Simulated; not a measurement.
A series of calculations on TaNH$_{4}$OF$_{4}$

### Relaxation

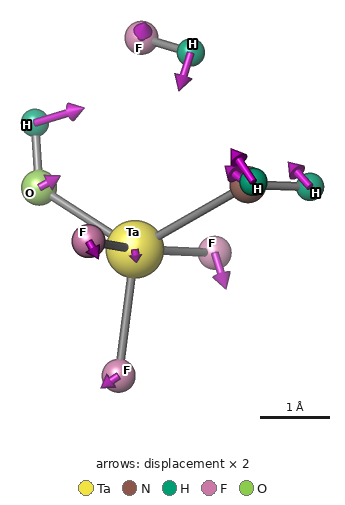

A relaxation of TaNH4OF4. The starting structure is drawn; purple arrows show the displacements, 2 times their true length. The two geometries are superimposed by the best rigid fit.

Style: ball-and-stick. Shown at a tilt.

The run was meant to prepare an end point of a later path (reaction) calculation, from a guessed geometry; whether the relaxed structure still is that end point isn't judged here.

All numbers below come from an electronic-structure code, RKS B3LYP-D4/def2-SVP.

Input
```yaml
crystal:
  periodic: [false, false, false]
  atoms:
    - { symbol: Ta, position_ang: [-0.005075, 0.22637, 0.038045] }
    - { symbol: "N", position_ang: [2.091355, 0.039124, 0.131234] }
    - { symbol: H, position_ang: [2.608705, 0.408475, 0.926621] }
    - { symbol: H, position_ang: [2.642875, 0.07367, -0.723888] }
    - { symbol: F, position_ang: [0.229116, 0.675313, 1.86894] }
    - { symbol: F, position_ang: [0.310056, -0.082091, -1.808815] }
    - { symbol: F, position_ang: [-0.890145, 1.839867, -0.316157] }
    - { symbol: O, position_ang: [-1.21058, -1.19054, 0.312797] }
    - { symbol: H, position_ang: [-0.993154, -2.0968, 0.582866] }
    - { symbol: F, position_ang: [1.012734, -2.608046, 0.914745] }
    - { symbol: H, position_ang: [1.771411, -2.104341, 0.721813] }
basis:
  gaussian: { orbitals: def2-SVP }
hamiltonian:
  xc: b3lyp
  dispersion: d4
relax:
  f_tol: 0.03
  max_steps: 50
```

Launched with:
```bash
dft run input.yaml --threads 4 --pin off --max-ram 5120MiB --backend cpu --events-out ev --progress --plain --runs-dir out
```

Question: Which element moves most?

Answer: Hydrogen: up to 0.43 Å, against 0.30 Å for fluorine.

Question: Describe the change and its energy.

Answer: The largest move after the best rigid fit is that of H9, 0.43 Å. Largest moves by element: H 0.43 Å, F 0.30 Å, N 0.27 Å, O 0.19 Å, Ta 0.11 Å. Near-neighbour distances that change, for instance: Ta1–H11 3.009 → 2.805 Å, Ta1–F10 3.137 → 3.340 Å, Ta1–N2 2.107 → 2.037 Å, F10–H11 0.931 → 0.962 Å. Among the angles between lasting bonds that change: N2–Ta1–O8 124.4° → 107.7°, N2–Ta1–F7 123.7° → 137.0°, Ta1–O8–H9 126.9° → 119.0°. Over 10 accepted moves (11 points after the start) the energy falls by 5.67 kcal/mol. The largest force component goes from 1.7 to 0.0056 eV/Å. The line search rejected the trial step at point 9 of the run, counted from 0.

### Relaxation

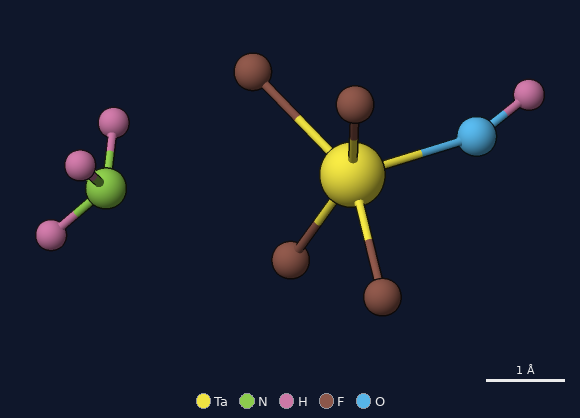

This is the input geometry for a relaxation of TaNH4OF4. Style: ball-and-stick. Shown from a free direction.

The run was meant to prepare an end point of a later path (reaction) calculation, from a guessed geometry; whether the relaxed structure still is that end point isn't judged here.

Level of theory: RKS B3LYP-D4/def2-SVP.

The input:
```yaml
crystal:
  periodic: [false, false, false]
  atoms:
    - { symbol: Ta, position_ang: [-0.381877, -0.468733, 0.238473] }
    - { symbol: "N", position_ang: [2.90104, 0.115817, 0.15668] }
    - { symbol: H, position_ang: [3.446131, 0.462693, 0.944864] }
    - { symbol: H, position_ang: [3.44207, 0.256301, -0.695441] }
    - { symbol: F, position_ang: [0.023351, -0.07739, 2.045827] }
    - { symbol: F, position_ang: [0.006925, -0.536388, -1.612721] }
    - { symbol: F, position_ang: [-0.711061, 1.372284, 0.010822] }
    - { symbol: O, position_ang: [-2.055776, -1.247427, 0.339927] }
    - { symbol: H, position_ang: [-2.748524, -1.890021, 0.518921] }
    - { symbol: F, position_ang: [0.883271, -1.900339, 0.415654] }
    - { symbol: H, position_ang: [2.76175, -0.905797, 0.285196] }
basis:
  gaussian: { orbitals: def2-SVP }
hamiltonian:
  xc: b3lyp
  dispersion: d4
relax:
  f_tol: 0.03
  max_steps: 50
```

Launched with:
```bash
dft run input.yaml --threads 4 --pin off --max-ram 5120MiB --backend cpu --events-out ev --progress --plain --runs-dir out
```

Question: Where does the relaxation end?

Answer: The energy falls by 97.1 kJ/mol in 8 accepted moves (9 points after the start). Largest force component: 0.95 eV/Å at the start, 0.022 eV/Å at the end. The line search rejected the trial step at point 5 of the run, counted from 0. The largest moves after the best rigid fit, 0.89 Å, are those of H3 and H4. By element the largest moves are H 0.89 Å, F 0.61 Å, N 0.59 Å, Ta 0.45 Å, O 0.35 Å. Near-neighbour distances that change, for instance: Ta1–H3 4.003 → 2.887 Å, Ta1–N2 3.336 → 2.349 Å, Ta1–H11 3.174 → 2.859 Å, Ta1–F7 1.884 → 1.907 Å. New bonds form, among them: Ta1–N2 (3.34 → 2.35 Å). Among the angles between lasting bonds that change: Ta1–O8–H9 160.7° → 177.8°, F7–Ta1–F10 148.8° → 159.4°, O8–Ta1–F10 106.1° → 100.0°.

The structure at the end:

```xyz
11

Ta    0.0546   -0.5934    0.2653
N     2.3254   -0.0012    0.1701
H     2.5790    0.6456    0.9199
H     2.5663    0.4358   -0.7219
F     0.4024   -0.2681    2.1131
F     0.3677   -0.7402   -1.6112
F    -0.1030    1.2926    0.0273
O    -1.7434   -1.0801    0.3449
H    -2.6576   -1.3647    0.3936
F     0.8726   -2.3062    0.4744
H     2.9033   -0.8390    0.2727
```

The end point in the same view:

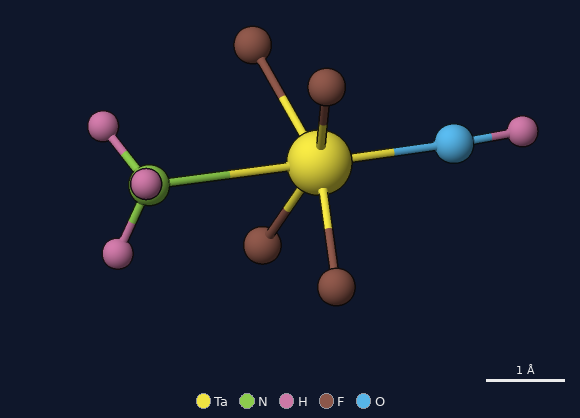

### Path

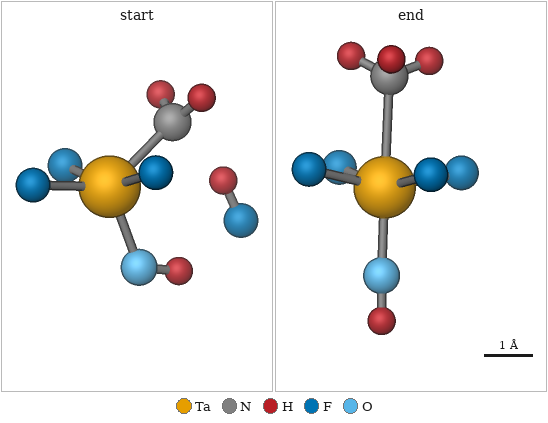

The two relaxed end points of a path for TaNH₄OF₄. Style: ball-and-stick. Shown at a tilt.

The calculation used RKS B3LYP-D4/def2-SVP.

Settings: 7 movable images; climbing image; force threshold 0.05 eV/Å; iteration limit 60.

Start:
```xyz
11

Ta   -0.0362    0.3280    0.0359
N     1.9323   -0.1657    0.2143
H     2.4767    0.1635    1.0123
H     2.5264   -0.2270   -0.6133
F     0.2281    0.9603    1.8069
F     0.3353    0.0792   -1.8097
F    -1.0395    1.8740   -0.3699
O    -1.0402   -1.2085    0.3807
H    -0.5704   -2.0472    0.5926
F     1.1501   -2.7017    0.7892
H     1.6049   -1.8738    0.6090
```

End:
```xyz
11

Ta    0.0564   -0.6011    0.2605
N     2.3206    0.0178    0.1787
H     2.5379    0.7469    0.8613
H     2.5872    0.3592   -0.7471
F     0.3329   -0.0702    2.0723
F     0.4388   -0.9461   -1.5768
F    -0.1191    1.2445   -0.1880
O    -1.7363   -1.1084    0.3315
H    -2.6476   -1.4024    0.3798
F     0.8903   -2.2659    0.6839
H     2.9062   -0.7933    0.3922
```

Predict the minimum-energy path and its barrier.

Forward barrier 0.8 kcal/mol, backward barrier 42.6 kcal/mol, with image 1 at the top; the reaction energy is −41.7 kcal/mol. Breaking: F10–H11 (0.96 → 0.97 at the top → 2.51 Å). Forming: N2–H11 (1.78 → 1.71 at the top → 1.02 Å), Ta1–F10 (3.34 → 2.97 at the top → 1.91 Å). The band is converged.

Energies of the converged images:

```csv
image,path (Å),E (kcal/mol)
0,0.00,0.0
1,0.86,0.8
2,1.38,-1.8
3,1.91,-20.7
4,2.43,-32.0
5,2.96,-36.7
6,3.48,-39.5
7,4.01,-41.1
8,4.53,-41.7
```

The geometry at the top of the path:

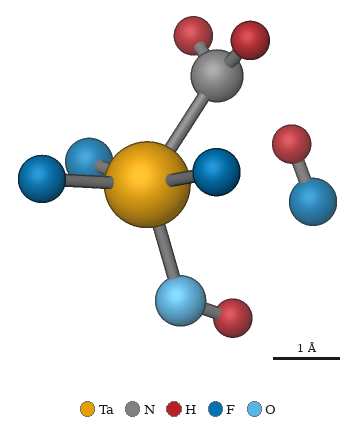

The run took 6.5 min on 4 threads of Arm Neoverse V2 (shared host), peak memory 0.41 GiB.
